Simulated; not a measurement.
# Molecular dynamics, with input and output: C₂H₄BS (charge −1) (part 1 of 4)

- system: C₂H₄BS, charge −1
- method: UKS revPBE-D4/def2-SVP

It belongs to a series of runs on one base structure; here: dynamics from the highest image of the converged band. Figures and captions count atoms from 1; the log counts them from 0 in places.

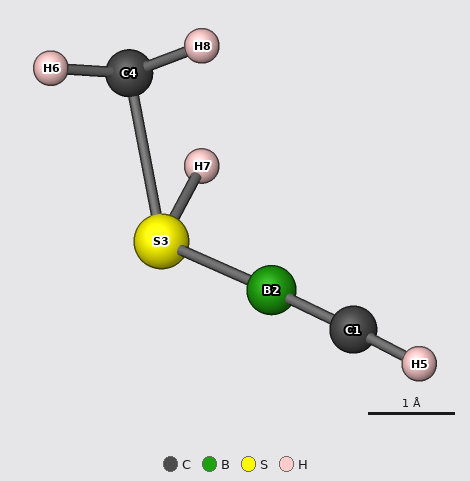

The structure as given in the input (ball-and-stick view, seen at an oblique angle; atoms are numbered from 1 in the order of the input).

## The input
```yaml
crystal:
  periodic: [false, false, false]
  atoms:
    - { symbol: C, position_ang: [-2.323938, -0.743296, -0.358941] }
    - { symbol: B, position_ang: [-0.988735, -0.661717, -0.454159] }
    - { symbol: S, position_ang: [0.813648, -0.611255, -0.604344] }
    - { symbol: C, position_ang: [1.701556, 0.857019, 0.431239] }
    - { symbol: H, position_ang: [-3.407578, -0.827372, -0.301385] }
    - { symbol: H, position_ang: [1.879987, 1.646795, -0.347847] }
    - { symbol: H, position_ang: [1.500603, -0.874698, 0.610192] }
    - { symbol: H, position_ang: [0.824447, 1.214522, 1.025244] }
total_charge: -1
magnetization:
  spin_polarized: true
basis:
  gaussian: { orbitals: def2-SVP }
hamiltonian:
  xc: revpbe
  dispersion: d4
md:
  timestep: 0.5
  n_steps: 200
  ensemble: nve
  temperature: 300.0
  initial_velocities: maxwell_boltzmann
  seed: 6642
```

Machine: 2 threads of Arm Neoverse N1, 16 GiB of memory available, shared host.

Command:
```bash
dft run input.yaml --threads 2 --pin off --max-ram 3072MiB --backend cpu --events-out ev --progress --plain --runs-dir out
```

## Log
```
Engine: dft, aarch64-unknown-linux-gnu
Functional definition: revPBE
  parameter kappa = 1.245
  parameter beta = 0.06672455060314922
  exchange = pbe_x(kappa = kappa, mu = beta*pi^2/3)
  correlation = pbe_c(beta = beta)
907 factors; their error is unknown
mean field evaluation 1: about -13623.7532 eV, gradient 5.0e1 eV
mean field evaluation 2: about -13529.5841 eV, gradient 1.2e2 eV
mean field evaluation 4: about -13635.3023 eV, gradient 2.0e1 eV
mean field evaluation 8: about -13638.1021 eV, gradient 1.4e-1 eV
mean field evaluation 16: about -13638.0652 eV, gradient 4.0e-4 eV
mean field -13638.06523096 eV, -501.1896530253 hartree, gradient 2.6e-5 eV, S^2 0.000000; 0 other end points of the search recorded, 0 dependent functions left out
the calculation of the forces begins
reference -13638.06526798 eV, -501.1896543857 hartree; 19, 19 occupied and 61, 61 virtual orbitals, 907 factors
md step     0: t =     0.00 fs  T =   300.0 K  F+E_penalty+E_count = -13638.64469482 eV  E_kin = 0.232668 eV  conserved = -13638.41202683 eV  (34 SCF iters)
these checks for a lower state are left out or cut short: starts, cluster_reference, orbital_swaps, neighbouring_geometries, increment
907 factors; their error is unknown
mean field -13638.06105526 eV, -501.1894995709 hartree, gradient 2.6e-5 eV, S^2 0.000000; 0 other end points of the search recorded, 0 dependent functions left out
the calculation of the forces begins
reference -13638.06109222 eV, -501.1895009294 hartree; 19, 19 occupied and 61, 61 virtual orbitals, 907 factors
md step     1: t =     0.50 fs  T =   294.2 K  F+E_penalty+E_count = -13638.64012097 eV  E_kin = 0.228151 eV  conserved = -13638.41196978 eV  (35 SCF iters, 3 dispersion substeps)
[... from here on the SCF iterations and repeated set-up lines of each step are left out, up to the last step ...]
md step     2: t =     1.00 fs  T =   278.7 K  F+E_penalty+E_count = -13638.62789883 eV  E_kin = 0.216125 eV  conserved = -13638.41177370 eV  (35 SCF iters, 3 dispersion substeps)
md step     3: t =     1.50 fs  T =   257.4 K  F+E_penalty+E_count = -13638.61115159 eV  E_kin = 0.199663 eV  conserved = -13638.41148837 eV  (35 SCF iters, 3 dispersion substeps)
md step     4: t =     2.00 fs  T =   236.2 K  F+E_penalty+E_count = -13638.59435440 eV  E_kin = 0.183151 eV  conserved = -13638.41120296 eV  (34 SCF iters, 3 dispersion substeps)
md step     5: t =     2.50 fs  T =   220.4 K  F+E_penalty+E_count = -13638.58195020 eV  E_kin = 0.170935 eV  conserved = -13638.41101487 eV  (34 SCF iters, 3 dispersion substeps)
md step     6: t =     3.00 fs  T =   213.9 K  F+E_penalty+E_count = -13638.57686056 eV  E_kin = 0.165874 eV  conserved = -13638.41098680 eV  (34 SCF iters, 3 dispersion substeps)
md step     7: t =     3.50 fs  T =   217.2 K  F+E_penalty+E_count = -13638.57953307 eV  E_kin = 0.168417 eV  conserved = -13638.41111656 eV  (35 SCF iters, 3 dispersion substeps)
md step     8: t =     4.00 fs  T =   227.8 K  F+E_penalty+E_count = -13638.58797392 eV  E_kin = 0.176635 eV  conserved = -13638.41133892 eV  (35 SCF iters, 3 dispersion substeps)
md step     9: t =     4.50 fs  T =   241.3 K  F+E_penalty+E_count = -13638.59873758 eV  E_kin = 0.187179 eV  conserved = -13638.41155824 eV  (34 SCF iters, 3 dispersion substeps)
md step    10: t =     5.00 fs  T =   253.6 K  F+E_penalty+E_count = -13638.60839131 eV  E_kin = 0.196701 eV  conserved = -13638.41169017 eV  (35 SCF iters, 3 dispersion substeps)
md step    11: t =     5.50 fs  T =   261.9 K  F+E_penalty+E_count = -13638.61482629 eV  E_kin = 0.203136 eV  conserved = -13638.41169059 eV  (34 SCF iters, 3 dispersion substeps)
md step    12: t =     6.00 fs  T =   266.1 K  F+E_penalty+E_count = -13638.61796971 eV  E_kin = 0.206409 eV  conserved = -13638.41156104 eV  (36 SCF iters, 3 dispersion substeps)
md step    13: t =     6.50 fs  T =   268.8 K  F+E_penalty+E_count = -13638.61978379 eV  E_kin = 0.208445 eV  conserved = -13638.41133903 eV  (35 SCF iters, 3 dispersion substeps)
md step    14: t =     7.00 fs  T =   274.2 K  F+E_penalty+E_count = -13638.62369998 eV  E_kin = 0.212621 eV  conserved = -13638.41107859 eV  (35 SCF iters, 3 dispersion substeps)
md step    15: t =     7.50 fs  T =   287.5 K  F+E_penalty+E_count = -13638.63377923 eV  E_kin = 0.222948 eV  conserved = -13638.41083082 eV  (35 SCF iters, 3 dispersion substeps)
md step    16: t =     8.00 fs  T =   313.7 K  F+E_penalty+E_count = -13638.65390589 eV  E_kin = 0.243278 eV  conserved = -13638.41062830 eV  (35 SCF iters, 3 dispersion substeps)
md step    17: t =     8.50 fs  T =   356.9 K  F+E_penalty+E_count = -13638.68726177 eV  E_kin = 0.276783 eV  conserved = -13638.41047853 eV  (34 SCF iters, 3 dispersion substeps)
md step    18: t =     9.00 fs  T =   420.1 K  F+E_penalty+E_count = -13638.73620293 eV  E_kin = 0.325840 eV  conserved = -13638.41036313 eV  (36 SCF iters, 3 dispersion substeps)
md step    19: t =     9.50 fs  T =   505.8 K  F+E_penalty+E_count = -13638.80253807 eV  E_kin = 0.392291 eV  conserved = -13638.41024721 eV  (36 SCF iters, 3 dispersion substeps)
md step    20: t =    10.00 fs  T =   616.3 K  F+E_penalty+E_count = -13638.88809068 eV  E_kin = 0.478002 eV  conserved = -13638.41008901 eV  (36 SCF iters, 3 dispersion substeps)
md step    21: t =    10.50 fs  T =   755.0 K  F+E_penalty+E_count = -13638.99537009 eV  E_kin = 0.585514 eV  conserved = -13638.40985639 eV  (36 SCF iters, 3 dispersion substeps)
md step    22: t =    11.00 fs  T =   926.4 K  F+E_penalty+E_count = -13639.12802732 eV  E_kin = 0.718469 eV  conserved = -13638.40955795 eV  (36 SCF iters, 3 dispersion substeps)
md step    23: t =    11.50 fs  T =  1135.8 K  F+E_penalty+E_count = -13639.29016341 eV  E_kin = 0.880845 eV  conserved = -13638.40931878 eV  (36 SCF iters, 3 dispersion substeps)
md step    24: t =    12.00 fs  T =  1385.3 K  F+E_penalty+E_count = -13639.48369910 eV  E_kin = 1.074374 eV  conserved = -13638.40932466 eV  (36 SCF iters, 3 dispersion substeps)
md step    25: t =    12.50 fs  T =  1680.2 K  F+E_penalty+E_count = -13639.71306799 eV  E_kin = 1.303126 eV  conserved = -13638.40994190 eV  (35 SCF iters, 3 dispersion substeps)
md step    26: t =    13.00 fs  T =  2018.0 K  F+E_penalty+E_count = -13639.97723227 eV  E_kin = 1.565070 eV  conserved = -13638.41216192 eV  (35 SCF iters, 3 dispersion substeps)
md step    27: t =    13.50 fs  T =  2360.5 K  F+E_penalty+E_count = -13640.24711589 eV  E_kin = 1.830709 eV  conserved = -13638.41640646 eV  (36 SCF iters, 5 dispersion substeps)
md step    28: t =    14.00 fs  T =  2638.5 K  F+E_penalty+E_count = -13640.46783702 eV  E_kin = 2.046280 eV  conserved = -13638.42155742 eV  (35 SCF iters, 5 dispersion substeps)
md step    29: t =    14.50 fs  T =  2779.6 K  F+E_penalty+E_count = -13640.57878547 eV  E_kin = 2.155727 eV  conserved = -13638.42305819 eV  (35 SCF iters, 5 dispersion substeps)
md step    30: t =    15.00 fs  T =  2786.2 K  F+E_penalty+E_count = -13640.57607803 eV  E_kin = 2.160900 eV  conserved = -13638.41517754 eV  (35 SCF iters, 5 dispersion substeps)
md step    31: t =    15.50 fs  T =  2805.7 K  F+E_penalty+E_count = -13640.57851085 eV  E_kin = 2.175988 eV  conserved = -13638.40252294 eV  (35 SCF iters, 5 dispersion substeps)
md step    32: t =    16.00 fs  T =  3029.0 K  F+E_penalty+E_count = -13640.75176184 eV  E_kin = 2.349156 eV  conserved = -13638.40260573 eV  (35 SCF iters, 5 dispersion substeps)
md step    33: t =    16.50 fs  T =  3448.9 K  F+E_penalty+E_count = -13641.09226599 eV  E_kin = 2.674843 eV  conserved = -13638.41742344 eV  (34 SCF iters, 5 dispersion substeps)
md step    34: t =    17.00 fs  T =  3839.3 K  F+E_penalty+E_count = -13641.40645320 eV  E_kin = 2.977580 eV  conserved = -13638.42887279 eV  (34 SCF iters, 5 dispersion substeps)
md step    35: t =    17.50 fs  T =  4000.5 K  F+E_penalty+E_count = -13641.53185339 eV  E_kin = 3.102658 eV  conserved = -13638.42919501 eV  (35 SCF iters, 5 dispersion substeps)
md step    36: t =    18.00 fs  T =  3901.3 K  F+E_penalty+E_count = -13641.44943196 eV  E_kin = 3.025692 eV  conserved = -13638.42373993 eV  (36 SCF iters, 5 dispersion substeps)
md step    37: t =    18.50 fs  T =  3620.3 K  F+E_penalty+E_count = -13641.22580136 eV  E_kin = 2.807778 eV  conserved = -13638.41802328 eV  (35 SCF iters, 5 dispersion substeps)
md step    38: t =    19.00 fs  T =  3259.5 K  F+E_penalty+E_count = -13640.94183343 eV  E_kin = 2.527911 eV  conserved = -13638.41392209 eV  (36 SCF iters, 5 dispersion substeps)
md step    39: t =    19.50 fs  T =  2890.2 K  F+E_penalty+E_count = -13640.65330128 eV  E_kin = 2.241527 eV  conserved = -13638.41177447 eV  (37 SCF iters, 5 dispersion substeps)
md step    40: t =    20.00 fs  T =  2524.4 K  F+E_penalty+E_count = -13640.36825195 eV  E_kin = 1.957807 eV  conserved = -13638.41044528 eV  (80 SCF iters, 5 dispersion substeps)
md step    41: t =    20.50 fs  T =  2180.0 K  F+E_penalty+E_count = -13640.10043857 eV  E_kin = 1.690753 eV  conserved = -13638.40968591 eV  (37 SCF iters, 5 dispersion substeps)
md step    42: t =    21.00 fs  T =  1881.0 K  F+E_penalty+E_count = -13639.86834465 eV  E_kin = 1.458791 eV  conserved = -13638.40955321 eV  (36 SCF iters, 5 dispersion substeps)
md step    43: t =    21.50 fs  T =  1630.0 K  F+E_penalty+E_count = -13639.67379792 eV  E_kin = 1.264126 eV  conserved = -13638.40967144 eV  (38 SCF iters, 5 dispersion substeps)
md step    44: t =    22.00 fs  T =  1423.5 K  F+E_penalty+E_count = -13639.51390739 eV  E_kin = 1.103982 eV  conserved = -13638.40992537 eV  (40 SCF iters, 5 dispersion substeps)
md step    45: t =    22.50 fs  T =  1255.3 K  F+E_penalty+E_count = -13639.38384024 eV  E_kin = 0.973584 eV  conserved = -13638.41025637 eV  (40 SCF iters, 5 dispersion substeps)
md step    46: t =    23.00 fs  T =  1118.1 K  F+E_penalty+E_count = -13639.27776631 eV  E_kin = 0.867152 eV  conserved = -13638.41061460 eV  (40 SCF iters, 5 dispersion substeps)
md step    47: t =    23.50 fs  T =  1004.0 K  F+E_penalty+E_count = -13639.18962561 eV  E_kin = 0.778685 eV  conserved = -13638.41094023 eV  (41 SCF iters, 5 dispersion substeps)
md step    48: t =    24.00 fs  T =   906.3 K  F+E_penalty+E_count = -13639.11404337 eV  E_kin = 0.702878 eV  conserved = -13638.41116576 eV  (41 SCF iters, 5 dispersion substeps)
md step    49: t =    24.50 fs  T =   820.2 K  F+E_penalty+E_count = -13639.04734746 eV  E_kin = 0.636112 eV  conserved = -13638.41123542 eV  (41 SCF iters, 5 dispersion substeps)
md step    50: t =    25.00 fs  T =   744.3 K  F+E_penalty+E_count = -13638.98837548 eV  E_kin = 0.577239 eV  conserved = -13638.41113654 eV  (41 SCF iters, 5 dispersion substeps)
md step    51: t =    25.50 fs  T =   680.4 K  F+E_penalty+E_count = -13638.93859804 eV  E_kin = 0.527674 eV  conserved = -13638.41092421 eV  (43 SCF iters, 5 dispersion substeps)
md step    52: t =    26.00 fs  T =   632.5 K  F+E_penalty+E_count = -13638.90121749 eV  E_kin = 0.490505 eV  conserved = -13638.41071253 eV  (44 SCF iters, 5 dispersion substeps)
md step    53: t =    26.50 fs  T =   604.5 K  F+E_penalty+E_count = -13638.87941156 eV  E_kin = 0.468791 eV  conserved = -13638.41062089 eV  (47 SCF iters, 5 dispersion substeps)
md step    54: t =    27.00 fs  T =   598.0 K  F+E_penalty+E_count = -13638.87452384 eV  E_kin = 0.463817 eV  conserved = -13638.41070690 eV  (47 SCF iters, 5 dispersion substeps)
md step    55: t =    27.50 fs  T =   611.5 K  F+E_penalty+E_count = -13638.88519177 eV  E_kin = 0.474257 eV  conserved = -13638.41093491 eV  (48 SCF iters, 5 dispersion substeps)
md step    56: t =    28.00 fs  T =   640.4 K  F+E_penalty+E_count = -13638.90787260 eV  E_kin = 0.496668 eV  conserved = -13638.41120423 eV  (48 SCF iters, 5 dispersion substeps)
md step    57: t =    28.50 fs  T =   679.5 K  F+E_penalty+E_count = -13638.93836651 eV  E_kin = 0.526958 eV  conserved = -13638.41140809 eV  (48 SCF iters, 5 dispersion substeps)
md step    58: t =    29.00 fs  T =   724.6 K  F+E_penalty+E_count = -13638.97346736 eV  E_kin = 0.561988 eV  conserved = -13638.41147947 eV  (48 SCF iters, 5 dispersion substeps)
md step    59: t =    29.50 fs  T =   774.5 K  F+E_penalty+E_count = -13639.01204457 eV  E_kin = 0.600642 eV  conserved = -13638.41140209 eV  (45 SCF iters, 5 dispersion substeps)
md step    60: t =    30.00 fs  T =   830.6 K  F+E_penalty+E_count = -13639.05534711 eV  E_kin = 0.644148 eV  conserved = -13638.41119882 eV  (46 SCF iters, 5 dispersion substeps)
md step    61: t =    30.50 fs  T =   897.1 K  F+E_penalty+E_count = -13639.10668652 eV  E_kin = 0.695774 eV  conserved = -13638.41091214 eV  (44 SCF iters, 5 dispersion substeps)
md step    62: t =    31.00 fs  T =   980.2 K  F+E_penalty+E_count = -13639.17078163 eV  E_kin = 0.760192 eV  conserved = -13638.41058972 eV  (41 SCF iters, 5 dispersion substeps)
md step    63: t =    31.50 fs  T =  1086.6 K  F+E_penalty+E_count = -13639.25300084 eV  E_kin = 0.842724 eV  conserved = -13638.41027661 eV  (41 SCF iters, 5 dispersion substeps)
md step    64: t =    32.00 fs  T =  1223.1 K  F+E_penalty+E_count = -13639.35863383 eV  E_kin = 0.948617 eV  conserved = -13638.41001634 eV  (39 SCF iters, 5 dispersion substeps)
md step    65: t =    32.50 fs  T =  1395.5 K  F+E_penalty+E_count = -13639.49215160 eV  E_kin = 1.082290 eV  conserved = -13638.40986146 eV  (39 SCF iters, 5 dispersion substeps)
md step    66: t =    33.00 fs  T =  1606.3 K  F+E_penalty+E_count = -13639.65572502 eV  E_kin = 1.245807 eV  conserved = -13638.40991760 eV  (38 SCF iters, 5 dispersion substeps)
md step    67: t =    33.50 fs  T =  1845.4 K  F+E_penalty+E_count = -13639.84163054 eV  E_kin = 1.431249 eV  conserved = -13638.41038178 eV  (38 SCF iters, 5 dispersion substeps)
md step    68: t =    34.00 fs  T =  2090.8 K  F+E_penalty+E_count = -13640.03345025 eV  E_kin = 1.621516 eV  conserved = -13638.41193435 eV  (39 SCF iters, 5 dispersion substeps)
md step    69: t =    34.50 fs  T =  2360.7 K  F+E_penalty+E_count = -13640.24526026 eV  E_kin = 1.830866 eV  conserved = -13638.41439451 eV  (37 SCF iters, 5 dispersion substeps)
md step    70: t =    35.00 fs  T =  2609.7 K  F+E_penalty+E_count = -13640.44343620 eV  E_kin = 2.023981 eV  conserved = -13638.41945518 eV  (36 SCF iters, 5 dispersion substeps)
md step    71: t =    35.50 fs  T =  2741.5 K  F+E_penalty+E_count = -13640.55338535 eV  E_kin = 2.126210 eV  conserved = -13638.42717543 eV  (35 SCF iters, 5 dispersion substeps)
md step    72: t =    36.00 fs  T =  2640.1 K  F+E_penalty+E_count = -13640.48157335 eV  E_kin = 2.047519 eV  conserved = -13638.43405471 eV  (36 SCF iters, 5 dispersion substeps)
md step    73: t =    36.50 fs  T =  2244.7 K  F+E_penalty+E_count = -13640.17031903 eV  E_kin = 1.740900 eV  conserved = -13638.42941910 eV  (35 SCF iters, 5 dispersion substeps)
md step    74: t =    37.00 fs  T =  1725.5 K  F+E_penalty+E_count = -13639.74379659 eV  E_kin = 1.338239 eV  conserved = -13638.40555792 eV  (35 SCF iters, 5 dispersion substeps)
md step    75: t =    37.50 fs  T =  1523.6 K  F+E_penalty+E_count = -13639.56878793 eV  E_kin = 1.181634 eV  conserved = -13638.38715443 eV  (35 SCF iters, 5 dispersion substeps)
md step    76: t =    38.00 fs  T =  1920.9 K  F+E_penalty+E_count = -13639.89457152 eV  E_kin = 1.489741 eV  conserved = -13638.40483048 eV  (35 SCF iters, 5 dispersion substeps)
md step    77: t =    38.50 fs  T =  2639.2 K  F+E_penalty+E_count = -13640.47889879 eV  E_kin = 2.046849 eV  conserved = -13638.43205002 eV  (35 SCF iters, 5 dispersion substeps)
md step    78: t =    39.00 fs  T =  3193.1 K  F+E_penalty+E_count = -13640.91561407 eV  E_kin = 2.476463 eV  conserved = -13638.43915064 eV  (34 SCF iters, 5 dispersion substeps)
md step    79: t =    39.50 fs  T =  3374.3 K  F+E_penalty+E_count = -13641.04895925 eV  E_kin = 2.616980 eV  conserved = -13638.43197925 eV  (34 SCF iters, 5 dispersion substeps)
md step    80: t =    40.00 fs  T =  3246.3 K  F+E_penalty+E_count = -13640.94051450 eV  E_kin = 2.517728 eV  conserved = -13638.42278625 eV  (35 SCF iters, 5 dispersion substeps)
md step    81: t =    40.50 fs  T =  2950.8 K  F+E_penalty+E_count = -13640.70482094 eV  E_kin = 2.288515 eV  conserved = -13638.41630554 eV  (35 SCF iters, 5 dispersion substeps)
md step    82: t =    41.00 fs  T =  2610.3 K  F+E_penalty+E_count = -13640.43739518 eV  E_kin = 2.024432 eV  conserved = -13638.41296321 eV  (36 SCF iters, 5 dispersion substeps)
md step    83: t =    41.50 fs  T =  2293.1 K  F+E_penalty+E_count = -13640.18905813 eV  E_kin = 1.778461 eV  conserved = -13638.41059703 eV  (35 SCF iters, 5 dispersion substeps)
md step    84: t =    42.00 fs  T =  1988.2 K  F+E_penalty+E_count = -13639.95173418 eV  E_kin = 1.541946 eV  conserved = -13638.40978777 eV  (36 SCF iters, 5 dispersion substeps)
md step    85: t =    42.50 fs  T =  1724.0 K  F+E_penalty+E_count = -13639.74663526 eV  E_kin = 1.337054 eV  conserved = -13638.40958145 eV  (35 SCF iters, 5 dispersion substeps)
md step    86: t =    43.00 fs  T =  1515.5 K  F+E_penalty+E_count = -13639.58502278 eV  E_kin = 1.175388 eV  conserved = -13638.40963435 eV  (37 SCF iters, 5 dispersion substeps)
md step    87: t =    43.50 fs  T =  1362.8 K  F+E_penalty+E_count = -13639.46675496 eV  E_kin = 1.056968 eV  conserved = -13638.40978690 eV  (37 SCF iters, 5 dispersion substeps)
md step    88: t =    44.00 fs  T =  1262.9 K  F+E_penalty+E_count = -13639.38943063 eV  E_kin = 0.979467 eV  conserved = -13638.40996393 eV  (38 SCF iters, 5 dispersion substeps)
md step    89: t =    44.50 fs  T =  1212.2 K  F+E_penalty+E_count = -13639.35026977 eV  E_kin = 0.940135 eV  conserved = -13638.41013473 eV  (38 SCF iters, 5 dispersion substeps)
md step    90: t =    45.00 fs  T =  1207.3 K  F+E_penalty+E_count = -13639.34662599 eV  E_kin = 0.936336 eV  conserved = -13638.41029042 eV  (37 SCF iters, 5 dispersion substeps)
md step    91: t =    45.50 fs  T =  1245.1 K  F+E_penalty+E_count = -13639.37610250 eV  E_kin = 0.965668 eV  conserved = -13638.41043498 eV  (36 SCF iters, 5 dispersion substeps)
md step    92: t =    46.00 fs  T =  1322.8 K  F+E_penalty+E_count = -13639.43646546 eV  E_kin = 1.025884 eV  conserved = -13638.41058143 eV  (37 SCF iters, 5 dispersion substeps)
md step    93: t =    46.50 fs  T =  1437.3 K  F+E_penalty+E_count = -13639.52543826 eV  E_kin = 1.114693 eV  conserved = -13638.41074513 eV  (38 SCF iters, 5 dispersion substeps)
md step    94: t =    47.00 fs  T =  1585.4 K  F+E_penalty+E_count = -13639.64047998 eV  E_kin = 1.229545 eV  conserved = -13638.41093476 eV  (38 SCF iters, 5 dispersion substeps)
md step    95: t =    47.50 fs  T =  1763.3 K  F+E_penalty+E_count = -13639.77867587 eV  E_kin = 1.367530 eV  conserved = -13638.41114593 eV  (36 SCF iters, 5 dispersion substeps)
md step    96: t =    48.00 fs  T =  1966.9 K  F+E_penalty+E_count = -13639.93683465 eV  E_kin = 1.525474 eV  conserved = -13638.41136103 eV  (37 SCF iters, 5 dispersion substeps)
md step    97: t =    48.50 fs  T =  2192.3 K  F+E_penalty+E_count = -13640.11178555 eV  E_kin = 1.700227 eV  conserved = -13638.41155837 eV  (36 SCF iters, 5 dispersion substeps)
md step    98: t =    49.00 fs  T =  2435.6 K  F+E_penalty+E_count = -13640.30068887 eV  E_kin = 1.888954 eV  conserved = -13638.41173537 eV  (35 SCF iters, 5 dispersion substeps)
```

The revPBE-D4/def2-SVP dynamics run behind this (8 atoms in its input) took 9.4 min of wall time on 2 threads of Arm Neoverse N1. The machine was shared with other jobs. The program was a development build.
